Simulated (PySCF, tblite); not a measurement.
**C5H13BrSi2: geometry, infrared bands and NMR shifts**

Aim: predict the infrared bands and NMR shifts of C5H13BrSi2 (`C=CC[C@H](C)[SiH2][SiH2]Br`).

Programs: tblite 0.8.0 and PySCF 2.14.0, with density-fitted response routines of our own. Each step states its level of theory. These are calculated values for one molecule in the gas phase, unless marked as measured. Atoms count from 0, in the outputs and in this text.

**1. The molecule as given**

21 atoms, charge 0, multiplicity 1; geometry from: force field or distance geometry start.

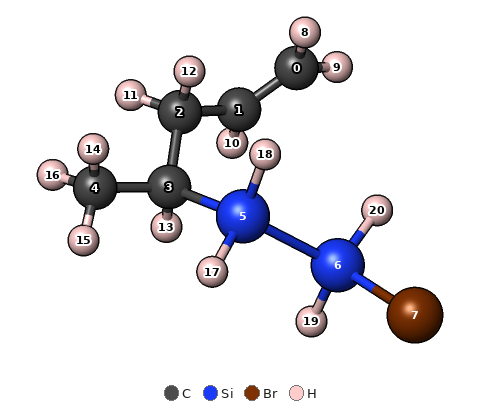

The starting geometry (carbon dark grey, silicon blue, bromine brown, hydrogen pink), atoms numbered.

**2. Optimising the geometry with GFN2-xTB**

What the job is given:

```
{"job": {"kind": "relax", "xc": "GFN2-xTB", "basis": "xTB"}, "charge": 0, "multiplicity": 1}
C     -2.259300     1.580400     0.012200
C     -1.799700     0.508300    -0.632100
C     -1.287500    -0.735000     0.078700
C      0.177000    -1.066000    -0.251100
C      0.445000    -2.534200     0.183500
Si     1.453100     0.113800     0.549700
Si     1.734400     2.005900    -0.742600
Br     3.450300     3.204400     0.016000
H     -2.306600     1.635300     1.097900
H     -2.635600     2.440600    -0.540100
H     -1.797100     0.490000    -1.712800
H     -1.942700    -1.560700    -0.256000
H     -1.448100    -0.648600     1.170700
H      0.336300    -1.022000    -1.331200
H      0.308300    -2.664800     1.256900
H      1.464100    -2.838900    -0.066500
H     -0.237000    -3.211800    -0.336800
H      2.755200    -0.615900     0.637800
H      1.032100     0.437500     1.949500
H      2.023800     1.619500    -2.141800
H      0.524900     2.879200    -0.724600
```

Started as:

```bash
$ OMP_NUM_THREADS=1 python probes_run.py task.json out
```

The driver reads the jobs from task.json and runs them one after another.

Standard output:

```text
step      E/eV     max force
  0    -676.97420    1.085
  1    -677.02858    0.540
  2    -677.05790    0.478
  3    -677.07337    0.338
  4    -677.08912    0.287
  5    -677.10050    0.264
  6    -677.10686    0.189
  7    -677.11166    0.197
  8    -677.11453    0.157
  9    -677.11657    0.107
 10    -677.11833    0.091
 11    -677.12013    0.096
 12    -677.12175    0.098
 13    -677.12310    0.096
 14    -677.12434    0.083
 15    -677.12565    0.082
 16    -677.12700    0.073
 17    -677.12825    0.083
 18    -677.12932    0.081
 19    -677.13026    0.075
 20    -677.13124    0.077
 21    -677.13235    0.083
 22    -677.13358    0.104
 23    -677.13493    0.092
 24    -677.13626    0.096
 25    -677.13739    0.083
 26    -677.13826    0.087
 27    -677.13894    0.069
 28    -677.13952    0.057
 29    -677.14008    0.051
 30    -677.14062    0.059
 31    -677.14107    0.054
 32    -677.14144    0.036
 33    -677.14179    0.039
 34    -677.14216    0.039
 35    -677.14256    0.058
 36    -677.14293    0.056
 37    -677.14329    0.043
 38    -677.14373    0.055
 39    -677.14430    0.068
 40    -677.14495    0.069
 41    -677.14557    0.056
 42    -677.14614    0.051
 43    -677.14667    0.053
 44    -677.14715    0.067
 45    -677.14754    0.050
 46    -677.14787    0.038
 47    -677.14823    0.053
 48    -677.14867    0.062
 49    -677.14912    0.066
 50    -677.14949    0.044
 51    -677.14978    0.041
 52    -677.15007    0.047
 53    -677.15037    0.048
 54    -677.15067    0.040
 55    -677.15094    0.039
 56    -677.15121    0.038
 57    -677.15154    0.048
 58    -677.15192    0.051
 59    -677.15228    0.042
 60    -677.15255    0.036
 61    -677.15272    0.027
 62    -677.15283    0.025
 63    -677.15291    0.017
 64    -677.15297    0.018
 65    -677.15303    0.018
 66    -677.15307    0.016
 67    -677.15311    0.016
 68    -677.15315    0.016
 69    -677.15319    0.016
 70    -677.15324    0.015
 71    -677.15328    0.014
 72    -677.15332    0.014
 73    -677.15338    0.018
 74    -677.15345    0.019
 75    -677.15352    0.019
 76    -677.15359    0.018
 77    -677.15365    0.020
 78    -677.15371    0.021
 79    -677.15378    0.020
 80    -677.15385    0.018
 81    -677.15393    0.022
 82    -677.15403    0.024
 83    -677.15413    0.030
 84    -677.15423    0.024
 85    -677.15432    0.023
 86    -677.15441    0.023
 87    -677.15453    0.030
 88    -677.15469    0.036
 89    -677.15484    0.024
 90    -677.15494    0.022
 91    -677.15502    0.021
 92    -677.15510    0.020
 93    -677.15517    0.019
 94    -677.15524    0.022
 95    -677.15530    0.023
 96    -677.15538    0.022
 97    -677.15547    0.023
 98    -677.15557    0.022
 99    -677.15566    0.022
100    -677.15573    0.021
101    -677.15579    0.021
102    -677.15587    0.019
103    -677.15596    0.021
104    -677.15604    0.022
105    -677.15612    0.029
106    -677.15620    0.023
107    -677.15628    0.021
108    -677.15634    0.017
109    -677.15640    0.021
110    -677.15646    0.021
111    -677.15658    0.026
112    -677.15676    0.028
113    -677.15697    0.025
114    -677.15715    0.029
115    -677.15728    0.028
116    -677.15743    0.030
117    -677.15761    0.034
118    -677.15789    0.039
119    -677.15806    0.032
120    -677.15825    0.028
121    -677.15838    0.027
122    -677.15850    0.018
123    -677.15859    0.019
124    -677.15866    0.021
125    -677.15872    0.016
126    -677.15877    0.014
127    -677.15883    0.012
128    -677.15887    0.014
129    -677.15892    0.018
130    -677.15896    0.016
131    -677.15900    0.011
132    -677.15903    0.010
```

Relaxation path: (not every step is listed)

```csv
step,energy from step 0 (eV),largest force (eV/Å)
0,0.0000,1.0854
1,-0.0544,0.5396
2,-0.0837,0.4775
3,-0.0992,0.3380
4,-0.1149,0.2868
5,-0.1263,0.2639
6,-0.1327,0.1892
7,-0.1375,0.1972
8,-0.1403,0.1573
19,-0.1561,0.0752
30,-0.1664,0.0589
41,-0.1714,0.0559
52,-0.1759,0.0474
63,-0.1787,0.0172
74,-0.1793,0.0193
85,-0.1801,0.0233
96,-0.1812,0.0225
107,-0.1821,0.0213
118,-0.1837,0.0388
127,-0.1846,0.0122
128,-0.1847,0.0144
129,-0.1847,0.0179
130,-0.1848,0.0163
131,-0.1848,0.0114
132,-0.1848,0.0100
```

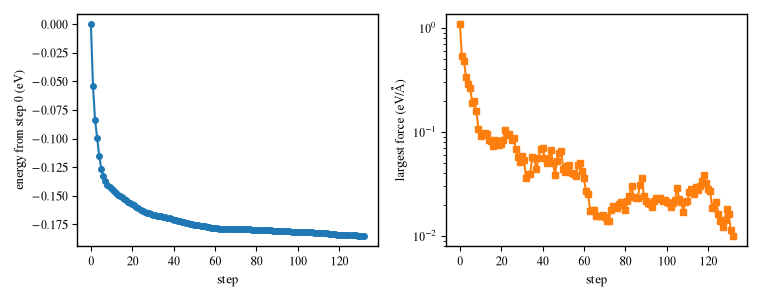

Energy and largest force along the relaxation.

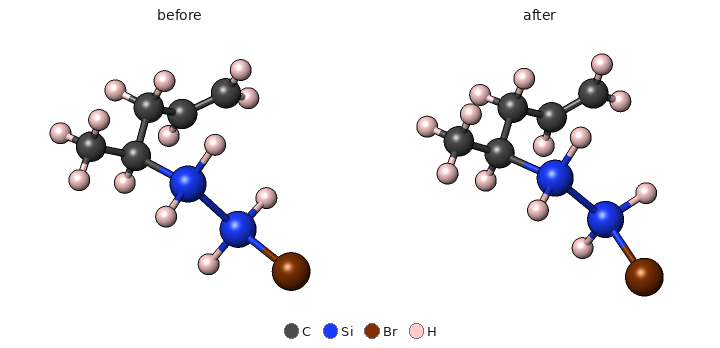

The geometry before (left) and after (right).

Close pairs (by a distance rule), those that changed most:

```csv
bond,before (Å),after (Å),change (Å)
Si6–H20,1.492,1.459,-0.033
C3–C4,1.554,1.524,-0.030
C1–C2,1.521,1.493,-0.028
Si5–H18,1.497,1.470,-0.027
Si5–H17,1.495,1.471,-0.024
Si6–H19,1.480,1.463,-0.017
C2–H12,1.107,1.093,-0.014
C0–H9,1.089,1.077,-0.013
```

The end geometry stands in the next job.

**3. Vibrational analysis with GFN2-xTB**

What the job is given:

```
{"job": {"kind": "ir", "xc": "GFN2-xTB", "basis": "xTB"}, "charge": 0, "multiplicity": 1}
C     -2.120444     1.562307     0.059738
C     -1.599683     0.564289    -0.631079
C     -1.279964    -0.781443    -0.068485
C      0.191449    -1.164859    -0.267338
C      0.444015    -2.557782     0.297887
Si     1.349876     0.116769     0.546377
Si     1.493431     2.024905    -0.743451
Br     3.503137     2.938565    -0.398782
H     -2.360807     1.461215     1.105684
H     -2.345344     2.514355    -0.390294
H     -1.382642     0.688906    -1.685800
H     -1.911139    -1.527226    -0.566046
H     -1.520244    -0.803895     0.997297
H      0.386325    -1.201209    -1.346624
H      0.275527    -2.571580     1.372984
H      1.468620    -2.871231     0.111597
H     -0.223306    -3.289066    -0.157864
H      2.672237    -0.504885     0.715154
H      0.851373     0.418792     1.895664
H      1.491246     1.858618    -2.197045
H      0.607417     3.141399    -0.432382
```

Standard output:

```text
mode    cm-1     km/mol
  1      15.8      5.62
  2      34.3      0.87
  3      67.4      2.80
  4      72.8      5.14
  5      93.5      0.83
  6     102.6      0.05
  7     184.2      1.00
  8     221.8      0.92
  9     271.1      2.58
 10     291.0      5.82
 11     350.6     44.08
 12     381.8     13.40
 13     410.0      3.35
 14     423.6      9.53
 15     448.6      5.15
 16     498.2     10.96
 17     581.4      7.37
 18     624.4      6.15
 19     627.3     48.35
 20     666.1    902.58
 21     679.3     50.21
 22     739.2     52.38
 23     786.9    373.59
 24     810.2     42.97
 25     894.9     14.28
 26     905.3      2.72
 27     946.1      4.35
 28     974.5      3.23
 29    1021.3     27.59
 30    1025.9     11.08
 31    1075.7      6.23
 32    1103.6      7.13
 33    1145.1      0.71
 34    1192.9      2.35
 35    1268.3      1.65
 36    1289.9      0.26
 37    1302.1      1.90
 38    1331.5      0.93
 39    1417.9      1.08
 40    1424.4      1.20
 41    1486.9      1.80
 42    1507.3      1.31
 43    1512.2      4.56
 44    1713.4      9.75
 45    2197.7    278.78
 46    2207.9     81.81
 47    2248.1    333.84
 48    2290.5    203.83
 49    2898.0     50.48
 50    2919.6     47.92
 51    2972.8     27.19
 52    3001.8     56.61
 53    3023.9     34.24
 54    3034.1     25.36
 55    3036.9     53.25
 56    3098.4     14.19
 57    3124.6     39.67
```

Which atoms move in the most intense modes:

```csv
cm⁻¹,km/mol,atoms
666,902.6,"H17 29 %, H20 24 %, H18 21 %, H19 13 %"
787,373.6,"H17 34 %, H18 34 %, H20 15 %, H19 13 %"
2198,278.8,"H17 67 %, H18 27 %"
2208,81.8,"H18 66 %, H17 29 %"
2248,333.8,H19 87 %
2290,203.8,H20 90 %
3002,56.6,H16 88 %
3037,53.2,H10 91 %
```

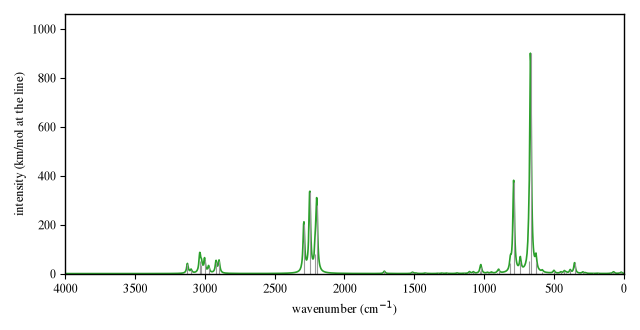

The infrared spectrum from these modes, unscaled. Lines are broadened to a width of 14 cm⁻¹ (Lorentzian).

**4. Nuclear shieldings: PBE0/pcSseg-1**

Settings changed since step 3:

```diff
@@ -1,2 +1,2 @@
-{"job": {"kind": "ir", "xc": "GFN2-xTB", "basis": "xTB"}, "charge": 0, "multiplicity": 1}
+{"job": {"kind": "nmr", "xc": "PBE0", "basis": "pcSseg-1"}, "charge": 0, "multiplicity": 1}
 C     -2.120444     1.562307     0.059738
```

With the program's defaults for keys left out, this is: GIAO PBE0/pcSseg-1 NMR shielding, non-relativistic, gas phase.

Standard output:

```text
coarse grid: 78192 points
cycle   1  E = -3350.3522980968  dE = -6.345e-01  |g| = 7.763e-01  |ddm| = 4.093e+00
cycle   2  E = -3350.3502178066  dE =  2.080e-03  |g| = 5.202e-01  |ddm| = 8.228e-01
cycle   3  E = -3350.4004476228  dE = -5.023e-02  |g| = 1.593e-01  |ddm| = 5.850e-01
cycle   4  E = -3350.4071262601  dE = -6.679e-03  |g| = 3.525e-02  |ddm| = 1.807e-01
cycle   5  E = -3350.4073522065  dE = -2.259e-04  |g| = 9.372e-03  |ddm| = 3.643e-02
cycle   6  E = -3350.4073738043  dE = -2.160e-05  |g| = 2.121e-03  |ddm| = 9.647e-03
cycle   7  E = -3350.4073744830  dE = -6.787e-07  |g| = 1.198e-03  |ddm| = 2.729e-03
final grid: 162808 points
cycle   8  E = -3350.4074201744  dE =  6.191e-07  |g| = 2.062e-03  |ddm| = 3.948e-03
cycle   9  E = -3350.4074178867  dE =  2.288e-06  |g| = 3.618e-03  |ddm| = 4.661e-03
cycle  10  E = -3350.4074212740  dE = -3.387e-06  |g| = 1.172e-04  |ddm| = 2.977e-03
cycle  11  E = -3350.4074212775  dE = -3.471e-09  |g| = 1.190e-05  |ddm| = 1.200e-04
cycle  12  E = -3350.4074212775  dE = -2.547e-11  |g| = 5.429e-06  |ddm| = 1.852e-05
converged SCF energy = -3350.4074212775

GIAO shielding tensors (ppm)
atom      isotropic    diamagn.    paramagn.     s11        s22        s33       span
  0 C       59.630     254.289    -194.659    -54.436     74.462    158.865    213.302
  1 C       40.031     259.093    -219.062    -82.268     45.159    157.203    239.471
  2 C      140.105     249.371    -109.266    122.553    139.334    158.428     35.875
  3 C      162.992     253.680     -90.688    149.952    166.960    172.065     22.113
  4 C      163.721     245.768     -82.047    146.357    157.872    186.933     40.576
  5 Si     401.511     881.922    -480.411    356.504    385.367    462.662    106.158
  6 Si     391.125     877.423    -486.298    345.935    386.296    441.143     95.208
  7 Br    2834.373    3123.249    -288.875   2709.672   2842.010   2951.439    241.767
  8 H       26.084      31.787      -5.703     21.980     25.954     30.319      8.339
  9 H       26.299      29.835      -3.537     22.613     26.018     30.265      7.652
 10 H       25.868      33.538      -7.670     22.337     26.676     28.592      6.255
 11 H       29.168      31.598      -2.430     24.993     27.895     34.616      9.623
 12 H       29.967      33.779      -3.811     27.155     29.062     33.684      6.529
 13 H       30.485      34.399      -3.915     27.107     29.408     34.939      7.832
 14 H       30.709      30.055       0.654     26.820     28.872     36.433      9.612
 15 H       30.241      29.372       0.869     25.162     28.419     37.142     11.979
 16 H       30.328      29.226       1.102     25.653     27.637     37.693     12.040
 17 H       27.886      30.676      -2.790     23.515     27.924     32.218      8.702
 18 H       27.989      31.045      -3.056     25.137     26.984     31.846      6.709
 19 H       26.496      29.101      -2.605     21.093     26.776     31.620     10.527
 20 H       26.384      29.103      -2.719     20.349     26.746     32.058     11.709
```

It took 1.8 min on 1 thread of Arm Neoverse N1, shared host; peak memory 1.2 GiB.

Shifts follow as δ = σ(reference) − σ, with reference shieldings (ppm) from runs at the same level and on the same kind of geometry: 1H TMS 31.72, 13C TMS 186.9, 29Si TMS 349.2, 79Br HBr 2622. The references are single molecules in the gas phase. Atoms listed in one row are averaged.

```csv
atoms,environment,σ (ppm),δ (ppm),δ scaled to CDCl3
C1,alkene CH,40.0,146.9,141.5
C0,terminal =CH2 carbon,59.6,127.3,122.3
C2,allylic sp3 CH2,140.1,46.8,43.8
C3,sp3 CH bonded to Si,163.0,23.9,21.4
C4,methyl carbon,163.7,23.2,20.7
H10,hydrogen on an alkene CH,25.87,5.85,5.62
H8,hydrogen on a terminal =CH2 carbon,26.08,5.63,5.42
H9,hydrogen on a terminal =CH2 carbon,26.30,5.42,5.21
H20,"hydrogen on a silicon bonded to Br, Si",26.38,5.33,–
H19,"hydrogen on a silicon bonded to Br, Si",26.50,5.22,–
H17,"hydrogen on a silicon bonded to C, Si",27.89,3.83,–
H18,"hydrogen on a silicon bonded to C, Si",27.99,3.73,–
H11,hydrogen on an allylic sp3 CH2,29.17,2.55,2.51
H12,hydrogen on an allylic sp3 CH2,29.97,1.75,1.75
"H14, H15, H16",hydrogen on a methyl carbon,30.43,1.29,1.32
H13,hydrogen on an sp3 CH bonded to Si,30.48,1.23,1.27
Si6,"silicon bonded to Br, Si, 2 H",391.1,-42.0,–
Si5,"silicon bonded to C, Si, 2 H",401.5,-52.4,–
Br7,bromine bonded to Si,2834,-212,–
```

The scaled column applies a straight-line fit of computed shieldings to shifts measured in CDCl3, with any fitted terms for Cl, Br or S neighbours (root-mean-square error 0.16 ppm for H, 1.9 ppm for C).

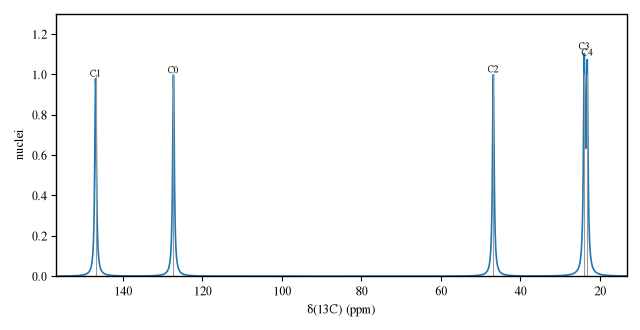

13C lines at the computed shifts, without couplings. Lines are broadened to a width of 0.49 ppm (Lorentzian).

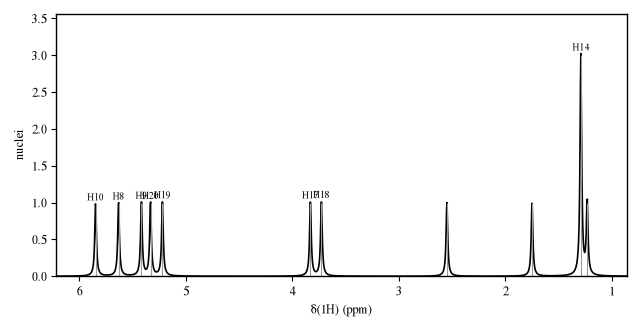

1H lines at the computed shifts, without couplings. Lines are broadened to a width of 0.02 ppm (Lorentzian).

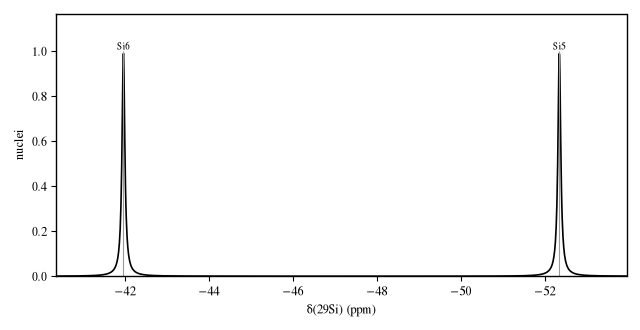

29Si lines at the computed shifts, without couplings. Lines are broadened to a width of 0.08 ppm (Lorentzian).

Charges from the same density, by scheme (e):

```csv
atoms,Mulliken,IAO,Hirshfeld,ESP fit
C0,-0.11,-0.31,-0.09,-0.45
C1,-0.30,-0.14,-0.03,-0.06
C2,-0.11,-0.25,-0.07,-0.28
C3,-0.61,-0.35,-0.10,0.24
C4,-0.21,-0.41,-0.12,-0.57
Si5,0.35,0.45,0.24,0.24
Si6,0.43,0.42,0.22,-0.02
Br7,-0.40,-0.29,-0.15,-0.17
```

Hirshfeld charges:

C0 -0.09; C1 -0.03; C2 -0.07; C3 -0.10; C4 -0.12; Si5 0.24; Si6 0.22; Br7 -0.15; H8 0.05; H9 0.05; H10 0.05; H11 0.04; H12 0.04; H13 0.04; H14 0.04; H15 0.04; H16 0.04; H17 -0.07; H18 -0.07; H19 -0.07; H20 -0.07

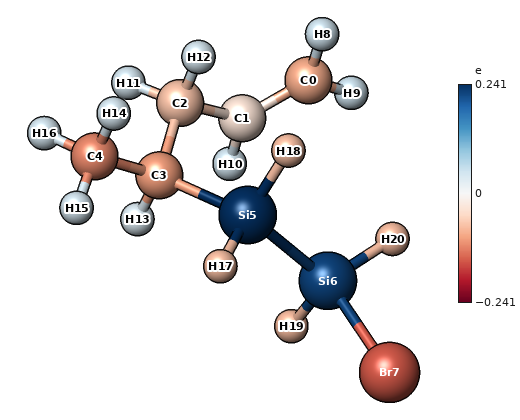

Hirshfeld charges, as colours on the atoms.

Mayer bond orders: C0–C1 1.96, C1–C2 1.03, C2–C3 1.00, C3–C4 1.05, C3–Si5 0.86, Si5–Si6 0.89, Si6–Br7 0.87.

**5. Outcome**

| quantity | value |
| --- | --- |
| strongest single infrared mode (GFN2-xTB) | 666 cm⁻¹, 903 km/mol |
| zero-point energy (GFN2-xTB) | 100.0 kcal/mol |
| 13C shifts against TMS (PBE0/pcSseg-1) | 146.9, 127.3, 46.8, 23.9, 23.2 ppm |
| 1H shifts against TMS (PBE0/pcSseg-1, means over atoms taken as alike) | 5.85, 5.63, 5.42, 5.33, 5.22, 3.83, 3.73, 2.55, 1.75, 1.29, 1.23 ppm |
| 29Si shifts against TMS (PBE0/pcSseg-1) | -42.0, -52.4 ppm |
| 79Br shifts against HBr (PBE0/pcSseg-1) | -212 ppm |

Relaxing lowered the energy by 0.185 eV in 132 steps; the close pair that moved most is Si6–H20, from 1.492 to 1.459 Å. All 57 modes are real, so the xTB geometry is a minimum. The strongest single mode, at 666 cm⁻¹, moves mainly H17, H20 and H18. Unscaled tight-binding wavenumbers are off by several per cent, some by more. Its intensities can rank the bands wrongly. The most deshielded carbon is C1 (alkene CH), at 146.9 ppm: the olefinic region. The most deshielded hydrogen is H10 (hydrogen on an alkene CH), at 5.85 ppm: olefinic region. Spin-orbit coupling is left out, which matters for shieldings and couplings at and beside the heavy atoms.
